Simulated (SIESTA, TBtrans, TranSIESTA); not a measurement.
# Transport through 2 layers of 2H-MoS2 between Mg(111) leads, the lead typed as fcc, part 2 of 5

A study of how the conductance of 2 layers of 2H-MoS2 between Mg(111) leads, the lead typed as fcc changes with the level of theory. The current runs along the third cell vector; the first and last atoms are layers of the leads.

SIESTA 5.4.2, TranSIESTA 5.4.2 and TBtrans 5.4.2; PBE, numerical atomic orbitals (DZP), PseudoDojo norm-conserving files converted to PSML; other levels are named step by step (the session's first sound run).

So far. Step 2 (One principal layer of the lead): SIESTA lists orbital radii in bohr. The longest on the lead's atoms, 7.12 bohr, is 3.77 Å, so two such orbitals overlap up to 7.54 Å; the nearest atoms of layers two apart are 10.60 Å apart. The projectors of the pseudopotentials let the Hamiltonian reach a little farther than the overlap.

### 3. The junction at zero bias, case PBE, DZP

This step: PBE, numerical atomic orbitals (DZP), PseudoDojo norm-conserving files converted to PSML; open system by non-equilibrium Green functions (TranSIESTA 5.4.2).

Now the junction itself. A periodic cycle gives a start, then the density is found from Green functions with open boundaries, summed on a complex contour that starts below the deepest valence shell.

File DEV.fdf:

```
SystemLabel DEV
NumberOfAtoms 19
NumberOfSpecies 3
%block ChemicalSpeciesLabel
  1 12 Mg
  2 16 S
  3 42 Mo
%endblock ChemicalSpeciesLabel
LatticeConstant 1.0 Ang
%block LatticeVectors
  3.196123 0.000000 0.000000
  1.598061 2.767923 0.000000
  0.000000 0.000000 46.155479
%endblock LatticeVectors
AtomicCoordinatesFormat Ang
%block AtomicCoordinatesAndAtomicSpecies
  0.000000 0.000000 1.304812 1
  1.598061 0.922641 3.914435 1
  3.196123 1.845282 6.524058 1
  0.000000 0.000000 9.133681 1
  1.598061 0.922641 11.743304 1
  3.196123 1.845282 14.352928 1
  0.000000 0.000000 17.152928 2
  1.598061 0.922641 18.712928 3
  0.000000 0.000000 20.272928 2
  1.598061 0.922641 23.272928 2
  0.000000 0.000000 24.832928 3
  1.598061 0.922641 26.392928 2
  3.196123 1.845282 29.192928 1
  0.000000 0.000000 31.802551 1
  1.598061 0.922641 34.412174 1
  3.196123 1.845282 37.021797 1
  0.000000 0.000000 39.631421 1
  1.598061 0.922641 42.241044 1
  3.196123 1.845282 44.850667 1
%endblock AtomicCoordinatesAndAtomicSpecies
XC.Functional GGA
XC.Authors PBE
PAO.BasisSize DZP
PAO.EnergyShift 0.01 Ry
PAO.SplitNorm 0.15
Mesh.Cutoff 300 Ry
ElectronicTemperature 300 K
Spin non-polarized
MaxSCFIterations 200
SCF.MustConverge true
SCF.DM.Tolerance 0.002
SCF.H.Tolerance 0.03 eV
TS.SCF.DM.Tolerance 0.0001
TS.SCF.H.Tolerance 2.205e-04 Ry
SCF.Mixer.Method Pulay
SCF.Mixer.Weight 0.05
SCF.Mixer.History 10
WriteMullikenPop 1
%block kgrid.MonkhorstPack
  8 0 0 0.0
  0 8 0 0.0
  0 0 2 0.0
%endblock kgrid.MonkhorstPack
%block TS.Elecs
  Left
  Right
%endblock TS.Elecs
%block TS.Elec.Left
  HS ELEC.TSHS
  DM-init bulk
  chemical-potential Left
  semi-inf-direction -A3
  electrode-position 1
  bulk true
  Eta 0.0001 eV
  Out-of-core true
  tbt.Out-of-core false
%endblock TS.Elec.Left
%block TS.Elec.Right
  HS ELEC.TSHS
  DM-init bulk
  chemical-potential Right
  semi-inf-direction +A3
  electrode-position end -1
  bulk true
  Eta 0.0001 eV
  Out-of-core true
  tbt.Out-of-core false
%endblock TS.Elec.Right
%block TS.ChemPots
  Left
  Right
%endblock TS.ChemPots
%block TS.ChemPot.Left
  mu V/2
  contour.eq
    begin
      C-Left
      T-Left
    end
%endblock TS.ChemPot.Left
%block TS.Contour.C-Left
  part circle
  from -100.0 eV + V/2 to -10 kT + V/2
  points 40
  method g-legendre
%endblock TS.Contour.C-Left
%block TS.Contour.T-Left
  part tail
  from prev to inf
  points 10
  method g-fermi
%endblock TS.Contour.T-Left
%block TS.ChemPot.Right
  mu -V/2
  contour.eq
    begin
      C-Right
      T-Right
    end
%endblock TS.ChemPot.Right
%block TS.Contour.C-Right
  part circle
  from -100.0 eV - V/2 to -10 kT - V/2
  points 40
  method g-legendre
%endblock TS.Contour.C-Right
%block TS.Contour.T-Right
  part tail
  from prev to inf
  points 10
  method g-fermi
%endblock TS.Contour.T-Right
TS.Elecs.Neglect.Principal true
TS.Contours.Eq.Pole 2.5 eV
%block TS.Contours.nEq
  neq
%endblock TS.Contours.nEq
%block TS.Contour.nEq.neq
  part line
  from -|V|/2 - 5 kT to |V|/2 + 5 kT
  delta 0.02 eV
  method mid-rule
%endblock TS.Contour.nEq.neq
Diag.ParallelOverK true
SaveElectrostaticPotential true
DM.UseSaveDM true
SolutionMethod transiesta
TS.Voltage 0 eV
TS.SCF.dQ.Converge false
TS.Contours.nEq.Eta 0.005 eV
```

Started as:

```
> OMP_NUM_THREADS=1 mpirun -n 4 siesta DEV.fdf > dzp.scf0.out
```

What it wrote:

```text
[set-up: chosen lines alone; mixer, timer, moment and ruler lines and repeats of a warning are left out throughout]
                           *  WELCOME TO SIESTA  *
reinit: Reading from file DEV.fdf
reinit: System Label: DEV
Semicore shell(s) with  8 electrons included in the valence for Mg
Semicore shell(s) with  8 electrons included in the valence for Mo
# WARNING: This information might be incomplete!
siesta: System type = bulk
initatomlists: Number of atoms, orbitals, and projectors:     19   207   212
redata: Spin configuration                          = none
redata: Mesh Cutoff                                 =   300.0000 Ry
redata: Max. number of SCF Iter                     =      200
Total number of electrons:   182.000000
siesta: k-grid: Number of k-points = 77
Electrode: Left has very few k-points in the semi-infinite direction, at least 20 is recommended.
ts: Voltage                                         =    0.0000 Volts
ts: Electronic temperature                          =  300.000000 K
ts: Solution method                                 =    BTD
ts:           >> Electrodes <<
ts: >> Left
ts:   Semi-infinite direction for electrode         = negative wrt. E3
ts:   Chemical shift                                =    0.000000 eV
ts:   Electronic temperature                        =  300.000000 K
ts:   Bulk H, S in electrode region                 =    T
ts: >> Right
ts:   Semi-infinite direction for electrode         = positive wrt. E3
ts:   Chemical shift                                =    0.000000 eV
ts:   Electronic temperature                        =  300.000000 K
ts:   Bulk H, S in electrode region                 =    T
ts:            >> Residual contour <<
ts:    Number of poles                              =   16
ts:          >> Equilibrium contour <<
 Left principal cell is perfect!
 Right principal cell is perfect!
Attempting to read DM, EDM from TSDE file... Failed...
Attempting to read DM from file... Failed...
transiesta: Initialization run using siesta
InitMesh: MESH = 30 x 30 x 486 = 437400
InitMesh: Mesh cutoff (required, used) =   300.000   306.428 Ry
[...]
iscf     Eharris(eV)        E_KS(eV)     FreeEng(eV)     dDmax    Ef(eV) dHmax(eV)
   scf:    1   -25812.698281   -25964.976191   -25964.990423  0.778350 -2.754790121.370520
   scf:    2   -17817.798260   -23470.937304   -23470.968285  1.150773 -5.292562967.903913
   scf:    3   -25660.259077   -26002.230735   -26002.239939  1.058607 -2.730641 73.986605
   scf:    4   -26020.173204   -26011.923949   -26011.932441  0.083215 -2.876408 55.326455
   scf:    5   -25972.988012   -26014.078157   -26014.111686  0.187810 -3.161839 63.644052
   scf:    6   -25995.176814   -26021.310960   -26021.320395  0.194568 -3.002916 43.746150
   scf:    7   -26019.018748   -26020.351501   -26020.360905  0.029463 -3.002863 48.421204
   scf:    8   -25906.233865   -25996.115065   -25996.145629  0.230370 -3.301555 96.143029
   scf:    9   -25991.324044   -26023.038380   -26023.047947  0.274779 -3.178635 38.263112
   scf:   10   -26022.177138   -26022.636200   -26022.645838  0.028117 -3.236292 39.935364
   scf:   11   -26027.366120   -26027.347005   -26027.358445  0.092404 -3.379345  6.262267
   scf:   12   -26027.678800   -26027.662024   -26027.673945  0.037504 -3.437787  1.186249
   scf:   13   -26027.667131   -26027.667954   -26027.680102  0.007483 -3.462095  0.955694
   scf:   14   -26027.686032   -26027.680897   -26027.693157  0.013872 -3.504163  0.999676
   scf:   15   -26027.640431   -26027.666366   -26027.678962  0.005650 -3.524442  2.692373
   scf:   16   -26027.697107   -26027.684562   -26027.696946  0.002781 -3.529376  1.388818
   scf:   17   -26027.689970   -26027.691534   -26027.703644  0.004212 -3.530719  0.350454
   scf:   18   -26027.689282   -26027.690984   -26027.703021  0.002710 -3.536743  0.812403
   scf:   19   -26027.693944   -26027.692927   -26027.705018  0.001965 -3.538718  0.262024
   scf:   20   -26027.693422   -26027.693342   -26027.705435  0.002097 -3.539586  0.085823
   scf:   21   -26027.693600   -26027.693498   -26027.705554  0.000772 -3.540720  0.017407
SCF Convergence by DM+H criterion
max |DM_out - DM_in|         :     0.0007718983
max |H_out - H_in|      (eV) :     0.0174074477
SCF cycle converged after 21 iterations
[...]
*  WELCOME TO TRANSIESTA  *
[...]
transiesta: Initializing bulk DM in electrodes.
[...]
transiesta: Charge distribution, target =    182.00000
Total charge                  [Q]  :    181.98355
Device                        [D]  :    121.71866
Left                          [E1] :    29.72224
Left                 / device [C1] :     0.26783
Right                         [E2] :    29.72224
Right                / device [C2] :     0.27481
Other                         [O]  :      0.27776
Excess charge                [dQ]  : -1.64523E-02
ts-q:         D        E1        C1        E2        C2         dQ
ts-q:   121.631    29.722     0.212    29.722     0.281 -0.154E+00
[...]
iscf     Eharris(eV)        E_KS(eV)     FreeEng(eV)     dDmax    Ef(eV) dHmax(eV)
ts-scf:    1   -28608.751417   -28609.840163   -28609.840163  0.030890 -3.540720  4.602409
[... further lines left out ...]
ts-q:   121.731    29.722     0.270    29.722     0.278  0.194E-02
ts-scf:    7   -28610.663184   -28610.738569   -28610.738569  0.002618 -3.540720  0.120475
ts-q:   121.731    29.722     0.272    29.722     0.278  0.282E-02
ts-scf:    8   -28610.755253   -28610.746733   -28610.746733  0.001359 -3.540720  0.179316
ts-q:   121.732    29.722     0.272    29.722     0.277  0.302E-02
ts-scf:    9   -28610.733537   -28610.740088   -28610.740088  0.001215 -3.540720  0.181665
ts-q:   121.733    29.722     0.269    29.722     0.275 -0.131E-02
ts-scf:   10   -28610.649519   -28610.696179   -28610.696179  0.002017 -3.540720  0.030828
ts-q:   121.734    29.722     0.273    29.722     0.277  0.697E-02
ts-scf:   11   -28610.823742   -28610.757938   -28610.757938  0.002648 -3.540720  0.341404
ts-q:   121.733    29.722     0.268    29.722     0.276 -0.123E-02
ts-scf:   12   -28610.624553   -28610.694144   -28610.694144  0.002926 -3.540720  0.048130
ts-q:   121.733    29.722     0.268    29.722     0.277  0.170E-03
ts-scf:   13   -28610.716967   -28610.705189   -28610.705189  0.000388 -3.540720  0.007981
ts-q:   121.733    29.722     0.268    29.722     0.277  0.257E-03
ts-scf:   14   -28610.708990   -28610.707067   -28610.707067  0.000255 -3.540720  0.010171
ts-q:   121.733    29.722     0.268    29.722     0.277  0.274E-03
ts-scf:   15   -28610.709157   -28610.708107   -28610.708107  0.000050 -3.540720  0.009767
ts-q:   121.733    29.722     0.269    29.722     0.277  0.250E-03
ts-scf:   16   -28610.709739   -28610.708930   -28610.708930  0.000082 -3.540720  0.006007
ts-q:   121.733    29.722     0.269    29.722     0.277  0.304E-03
ts-scf:   17   -28610.710976   -28610.709939   -28610.709939  0.000047 -3.540720  0.005068
ts-q:   121.733    29.722     0.269    29.722     0.277  0.328E-03
ts-scf:   18   -28610.711052   -28610.710489   -28610.710489  0.000059 -3.540720  0.002846
SCF Convergence by DM+H criterion
max |DM_out - DM_in|         :     0.0000585542
max |H_out - H_in|      (eV) :     0.0028460670
     Q(TS) - Q(dev)          :     0.0003276356
SCF cycle converged after 18 iterations
[...]
siesta: E_KS(eV) =           -26027.7080
[...]
Max    0.647079    constrained
[...]
Max    0.647079    constrained
[...]
transiesta: Charge distribution, target =    182.00000
Total charge                  [Q]  :    182.00033
Device                        [D]  :    121.73260
Left                          [E1] :    29.72224
Left                 / device [C1] :     0.26876
Right                         [E2] :    29.72224
Right                / device [C2] :     0.27673
Other                         [O]  :      0.27776
Excess charge                [dQ]  :  3.27636E-04
[...]
siesta: Final energy (eV):
siesta:  Band Struct. =   -7005.990090
siesta:       Kinetic =   13588.899476
siesta:       Hartree =    9771.740874
siesta:         Edftu =       0.000000
siesta:       Eso     =       0.000000
siesta:    Ext. field =       0.000000
siesta:         Exch. =   -3471.212278
siesta:         Corr. =    -230.814358
siesta:     Bulk bias =       0.000000
siesta:   Exch.-corr. =   -3702.026636
siesta:  Ion-electron =  -35595.339739
siesta:       Ion-ion =  -10090.982021
siesta:       Ekinion =       0.000000
siesta: D3 dispersion =       0.000000
siesta:         Total =  -26027.708045
ts:         E-dN  =       0.000000
ts:     Band Stru =   -4285.440202
ts:       Kinetic =    8070.864567
ts:      Ion-elec =  -32660.307273
ts:         Total =  -28610.710489
siesta:         Fermi =      -3.540720
siesta: Atomic forces (eV/Ang):
siesta:      1    0.000000    0.000000    0.092460
siesta:      2   -0.000002   -0.000002   -0.081579
siesta:      3    0.000017    0.000011   -0.000938
siesta:      4   -0.000009   -0.000005   -0.034316
siesta:      5    0.000006    0.000002    0.068060
siesta:      6    0.000069    0.000046    0.028748
siesta:      7    0.000019    0.000011   -0.635455
siesta:      8   -0.000045   -0.000027    0.267630
siesta:      9    0.000016    0.000010    0.201962
siesta:     10   -0.000042   -0.000030   -0.222459
siesta:     11    0.000092    0.000063   -0.266362
siesta:     12   -0.000043   -0.000032    0.647079
siesta:     13   -0.000064   -0.000035   -0.153627
siesta:     14   -0.000004   -0.000002    0.076818
siesta:     15    0.000010    0.000005   -0.090581
siesta:     16    0.000001    0.000002    0.108323
siesta:     17   -0.000020   -0.000012   -0.067896
siesta:     18    0.000005    0.000002    0.097897
siesta:     19   -0.000002   -0.000000   -0.092622
siesta: ----------------------------------------
siesta:    Tot    0.000003    0.000008   -0.056859
[...]
WARNING: BASIS_ENTHALPY and BASIS_HARRIS_ENTHALPY files are deprecated. They will be removed in future releases.
[...]
Mulliken Atomic Populations:
Atom #   charge [q] valence [e]  Species
     1     0.000000   10.000000  Mg
     2    -0.000017   10.000017  Mg
     3     0.004518    9.995482  Mg
     4    -0.010213   10.010213  Mg
     5     0.016787    9.983213  Mg
     6    -0.048493   10.048493  Mg
     7     0.104535    5.895465  S
     8    -0.148527   14.148527  Mo
     9     0.081168    5.918832  S
    10     0.081191    5.918809  S
    11    -0.148653   14.148653  Mo
    12     0.104637    5.895363  S
    13    -0.048424   10.048424  Mg
    14     0.015801    9.984199  Mg
    15     0.000760    9.999240  Mg
    16    -0.005914   10.005914  Mg
    17     0.000390    9.999610  Mg
    18     0.000126    9.999874  Mg
    19     0.000000   10.000000  Mg
--------------------
 Total    -0.000328
[...]
Job completed
Job completed
```

It took 61 s on 4 MPI ranks of Arm Neoverse V1, shared host; peak memory 0.88 GiB.

This step gave:

- orbitals: 207
- excess charge of the open region: 3.28e-4 e

The open region is not held to a fixed charge; it ends 3.3e-4 electron over neutrality, which is small.

### 4. Transmission at zero bias, case PBE, DZP

This step: PBE, numerical atomic orbitals (DZP), PseudoDojo norm-conserving files converted to PSML; open system by non-equilibrium Green functions (TBtrans 5.4.2).

T(E) comes from the Green function of the saved Hamiltonian with both leads attached, energy by energy.

File TBT.fdf:

```
TS.Voltage 0 eV
%block TBT.k
  16 0 0 0.0
  0 16 0 0.0
  0 0 1 0.0
%endblock TBT.k
%block TBT.Contour.line
  from -1.02 eV to 1.02 eV
  delta 0.04 eV
  method mid-rule
%endblock TBT.Contour.line
TBT.T.Bulk true
TBT.DOS.Gf true
TBT.T.Eig 0
TBT.Elecs.Eta 0.0001 eV
%include DEV.fdf
```

Started as:

```
> OMP_NUM_THREADS=1 mpirun -n 4 tbtrans TBT.fdf > dzp.tbt0.out
```

What it wrote:

```text
[set-up: chosen lines alone; mixer, timer, moment and ruler lines and repeats of a warning are left out throughout]
                           *  WELCOME TO TBtrans  *
reinit: Reading from file TBT.fdf
reinit: System Label: DEV
tbt: Number of transport k-points = 130
tbt: Electronic temperature (reference)             =  300.0000 K
tbt: No applied bias
tbt:           >> Electrodes <<
tbt: >> Left
tbt:   Chemical shift                               =    0.000000 eV
tbt:   Electronic temperature                       =  300.000000 K
tbt:   Electrode self-energy imaginary Eta          =  0.1000E-03 eV
tbt: >> Right
tbt:   Chemical shift                               =    0.000000 eV
tbt:   Electronic temperature                       =  300.000000 K
tbt:   Electrode self-energy imaginary Eta          =  0.1000E-03 eV
ts:              >> TBtrans contour <<
 Left principal cell is perfect!
 Right principal cell is perfect!
Region (13): [A]-device
  [ 4 -- 16 ]
  [ 1 -- 3 ]
  [ 4 -- 5 ]
  [ 17 -- 19 ]
  [ 15 -- 16 ]
Region (6): [TRI] device region
tbt: [memory] sum of electrode and sparse: 2.338 MB
tbt: Estimated file size of DEV.TBT.nc: 5.319 MB
[...]
Currents (ensure entire Fermi function window):
Left -> Right, V [V] / I [A]:  0.00000     V /  0.00000     A
Left -> Right, V [V] / P [W]:  0.00000     V /  0.00000     W
```

Wall time 10 s (4 MPI ranks); peak memory 0.16 GiB.

This step gave:

```
transmission at the Fermi level : 0.02249
open channels of the lead       : 1.116
conductance                     : 0.02416 G₀
conductance per area            : 2.12e13 S/m²
thermopower                     : -57.87 μV/K
```

One spin. Table of transmission by energy, zero at the Fermi level:

| energy (eV) | transmission |
| --- | --- |
| -1.000 | 0.0160 |
| -0.840 | 0.00186 |
| -0.680 | 0.00151 |
| -0.520 | 0.00224 |
| -0.400 | 0.00326 |
| -0.240 | 0.00523 |
| -0.080 | 0.0123 |
| 0.000 | 0.0225 |
| 0.080 | 0.0424 |
| 0.240 | 0.121 |
| 0.400 | 0.234 |
| 0.520 | 0.386 |
| 0.640 | 0.454 |
| 0.680 | 0.377 |
| 0.840 | 0.304 |
| 0.960 | 0.471 |
| 1.000 | 0.437 |

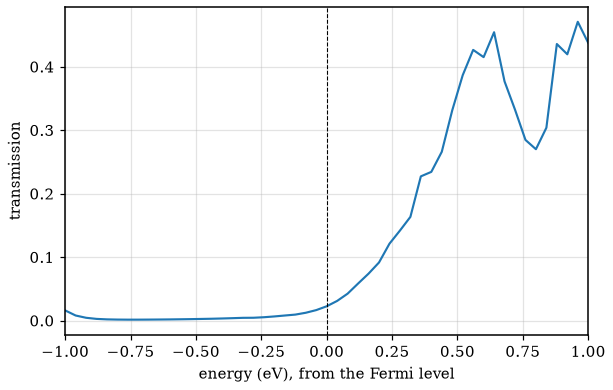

Transmission, plotted against energy.

At the mean Fermi level; k in fractions of b1, b2. Transmission by k, the first 40 of 130 rows:

| k1 | k2 | weight | t |
| --- | --- | --- | --- |
| -0.4375 | -2.68e-17 | 0.007812 | 4.91e-5 |
| -0.375 | -2.27e-17 | 0.007812 | 0.001503 |
| -0.3125 | -3.64e-17 | 0.007812 | 0.01733 |
| -0.25 | -9.27e-18 | 0.007812 | 0.005812 |
| -0.1875 | -1.14e-17 | 0.007812 | 0.01086 |
| -0.125 | -4.63e-18 | 0.007812 | 6.59e-4 |
| -0.0625 | -2.32e-18 | 0.007812 | 6.50e-6 |
| 0 | 0 | 0.003906 | 3.27e-7 |
| 0.5 | 1.85e-17 | 0.003906 | 6.42e-6 |
| -0.4375 | 0.0625 | 0.007812 | 4.64e-6 |
| -0.375 | 0.0625 | 0.007812 | 8.14e-4 |
| -0.3125 | 0.0625 | 0.007812 | 0.01526 |
| -0.25 | 0.0625 | 0.007812 | 1.71e-5 |
| -0.1875 | 0.0625 | 0.007812 | 0.01862 |
| -0.125 | 0.0625 | 0.007812 | 0.005899 |
| -0.0625 | 0.0625 | 0.007812 | 1.50e-4 |
| 0 | 0.0625 | 0.007812 | 6.50e-6 |
| 0.0625 | 0.0625 | 0.007812 | 6.50e-6 |
| 0.125 | 0.0625 | 0.007812 | 1.50e-4 |
| 0.1875 | 0.0625 | 0.007812 | 0.0059 |
| 0.25 | 0.0625 | 0.007812 | 0.01863 |
| 0.3125 | 0.0625 | 0.007812 | 1.71e-5 |
| 0.375 | 0.0625 | 0.007812 | 0.01527 |
| 0.4375 | 0.0625 | 0.007812 | 8.15e-4 |
| 0.5 | 0.0625 | 0.007812 | 4.64e-6 |
| -0.4375 | 0.125 | 0.007812 | 1.27e-5 |
| -0.375 | 0.125 | 0.007812 | 5.10e-4 |
| -0.3125 | 0.125 | 0.007812 | 0.01626 |
| -0.25 | 0.125 | 0.007812 | 0.1493 |
| -0.1875 | 0.125 | 0.007812 | 2.58e-8 |
| -0.125 | 0.125 | 0.007812 | 0.02141 |
| -0.0625 | 0.125 | 0.007812 | 0.005899 |
| 0 | 0.125 | 0.007812 | 6.59e-4 |
| 0.0625 | 0.125 | 0.007812 | 1.50e-4 |
| 0.125 | 0.125 | 0.007812 | 6.59e-4 |
| 0.1875 | 0.125 | 0.007812 | 0.005901 |
| 0.25 | 0.125 | 0.007812 | 0.02142 |
| 0.3125 | 0.125 | 0.007812 | 2.58e-8 |
| 0.375 | 0.125 | 0.007812 | 0.1494 |
| 0.4375 | 0.125 | 0.007812 | 0.01627 |

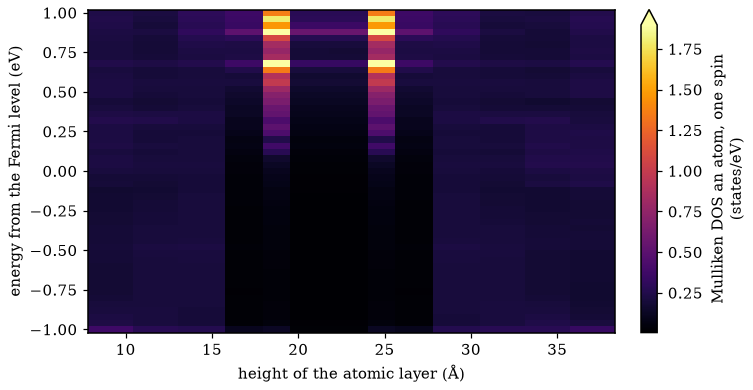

Mulliken DOS an atom, one spin over height of the atomic layer and energy from the Fermi level.

One spin. Open channels of the lead against energy, zero at the Fermi level:

| energy (eV) | open channels of the lead |
| --- | --- |
| -1.000 | 1.01 |
| -0.800 | 1.03 |
| -0.600 | 1.06 |
| -0.400 | 1.11 |
| -0.200 | 1.15 |
| 0.000 | 1.12 |
| 0.200 | 1.09 |
| 0.400 | 1.05 |
| 0.600 | 1.07 |
| 0.800 | 1.09 |
| 1.000 | 1.05 |

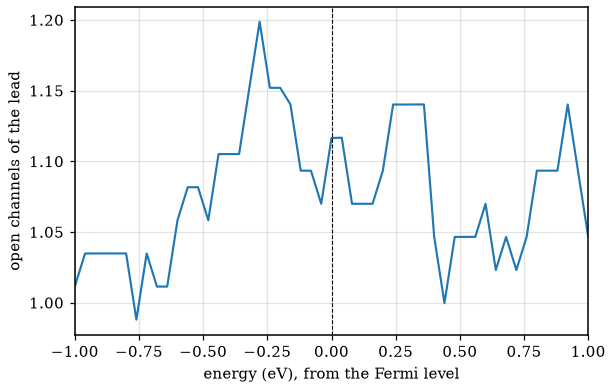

Open channels of the lead against energy.

The density of states, device has structure finer than the step of the table below, so its rows give means over 0.2 eV, whole bins alone (the curve runs from -1 to 1 eV). Peaks (eV: height): 0.68: 7.00, 0.88: 8.31.

One spin; device region. Table of density of states, device by energy, zero at the Fermi level; means over each step:

| energy (eV) | density of states, device (states/eV) |
| --- | --- |
| -0.8 | 1.48 |
| -0.6 | 1.49 |
| -0.4 | 1.53 |
| -0.2 | 1.50 |
| 0.0 | 1.81 |
| 0.2 | 2.48 |
| 0.4 | 3.09 |
| 0.6 | 4.61 |
| 0.8 | 5.01 |

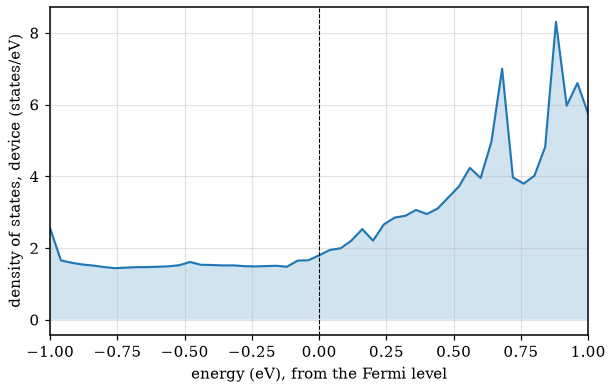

Density of states, device against energy.

The conductance is 0.0242 G0. The thermopower is negative, since T(E) rises through the Fermi level. By hand: With G0 = 2e²/h = 77.48 µS, G = 0.0242 × 77.48 µS = 1.87 µS, a resistance of 534 kΩ a cell. Mott's formula S = −(π²k²T/3e) d ln T/dE has the factor 7.33 µV/K × eV at 300 K; T(−0.05 eV) = 0.01542 and T(+0.05 eV) = 0.03381 give a slope of 7.85 per eV and S ≈ -57.5 µV/K, against -57.9 from the full integral. Per area that is a resistance of 0.0473 Ω µm². The largest transmission lies at k = (0.38, 0.19), 0.33.

(Part 2 of 5 ends here.)

[Logs are printed without paths, hosts, clocks, repeated set-up lines and the standing remarks that a program may print on its own settings, such as how far it seeks lower states.]

[Hosts, paths, dates, database ids (printed as entryN), source tags and the programs' standing remarks are cut or masked in the printed files.]

[The hand estimate by Mott's formula is printed only where it lies within 25 % of the full integral.]
